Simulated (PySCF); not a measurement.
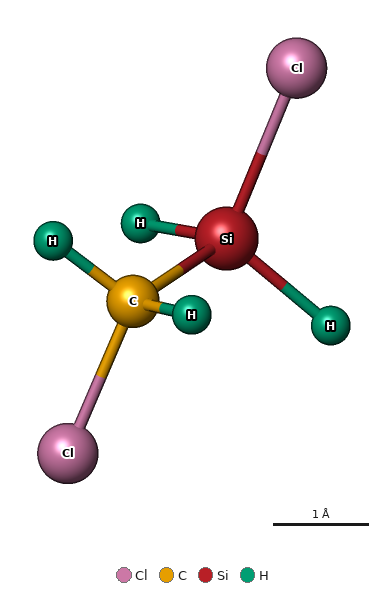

*The input geometry (ball-and-stick view, seen at a tilt).*

Bond lengths as drawn: Cl–Si 2.01 Å, C–Cl 1.79 Å, C–H 1.09 Å, C–Si 1.91 Å and H–Si 1.46 Å.

**Run report: CH$_{4}$Cl$_{2}$Si, excited-state calculation**

System: CH$_{4}$Cl$_{2}$Si.
Method: TDDFT PBE0/def2-SVPD, vertical, gas phase, core orbitals frozen in the response (PySCF 2.14.0).

The run did not end well. The geometry comes from this level: GFN2-xTB.

Input file:
```
{"job": {"kind": "uv", "xc": "PBE0", "basis": "def2-SVPD", "nstates": 1, "ntriplets": 2, "tda": false, "max_iter": 1, "scf": {"max_cycle": 99}}, "charge": 0, "multiplicity": 1}
Cl     1.927592    -1.195425    -0.293544
C      0.932075     0.225208     0.135816
Si    -0.915355    -0.190724    -0.129548
Cl    -1.958834     1.454724     0.371074
H      1.168801     0.467426     1.170494
H      1.276069     1.045090    -0.492385
H     -1.286064    -1.292759     0.749921
H     -1.135228    -0.504129    -1.536394
```

The first line tells a small driver script what to run in PySCF; the rest is the geometry in Å.

Launch command:
```bash
OMP_NUM_THREADS=1 python <driver script> task.json out
```

What the program printed:
```
final grid: 68120 points
cycle   1  E = -1249.5687576223  dE =  1.881e-01  |g| = 2.337e-01  |ddm| = 3.204e+00
cycle   2  E = -1249.5709489873  dE = -2.191e-03  |g| = 2.207e-01  |ddm| = 7.244e-01
cycle   3  E = -1249.5848066845  dE = -1.386e-02  |g| = 3.405e-02  |ddm| = 3.627e-01
cycle   4  E = -1249.5850785966  dE = -2.719e-04  |g| = 1.506e-02  |ddm| = 5.346e-02
cycle   5  E = -1249.5851351992  dE = -5.660e-05  |g| = 3.495e-03  |ddm| = 2.210e-02
cycle   6  E = -1249.5851386937  dE = -3.495e-06  |g| = 6.072e-04  |ddm| = 5.870e-03
cycle   7  E = -1249.5851387940  dE = -1.002e-07  |g| = 1.472e-04  |ddm| = 1.118e-03
cycle   8  E = -1249.5851387999  dE = -5.923e-09  |g| = 2.989e-05  |ddm| = 2.886e-04
cycle   9  E = -1249.5851388002  dE = -2.676e-10  |g| = 4.770e-06  |ddm| = 5.969e-05
converged SCF energy = -1249.5851388002

Static polarisability (au): isotropic 66.315, principal 54.912 59.782 84.250

Singlet excitations
state   eV       nm        f      main configurations
  1   6.8487    181.0   0.08324   H->L 0.97

Triplet excitations (Tamm-Dancoff, eV): 5.9994 6.4074
```

Outcome:

| quantity | value |
| --- | --- |
| outcome | not converged |
| total energy | −1249.585139 hartree |
| HOMO | −8.35 eV |
| LUMO | −0.27 eV |
| dipole moment | 0.57 D |
| mean polarisability | 66.31 a.u. |
| lowest singlet excitation | 6.85 eV |
| hardware | 1 CPU thread, shared host |
| wall time | 10 s |
| peak memory | 0.56 GiB |

What went wrong:

Some settings of this run were drawn to be unusual or wrong. The run did not converge. At least one of its steps failed, so the values that rest on that step are not results. Checks after the run noted: response equations did not converge.

Hardware used: one thread of Intel Xeon Platinum 8259CL. The machine was shared with other jobs.
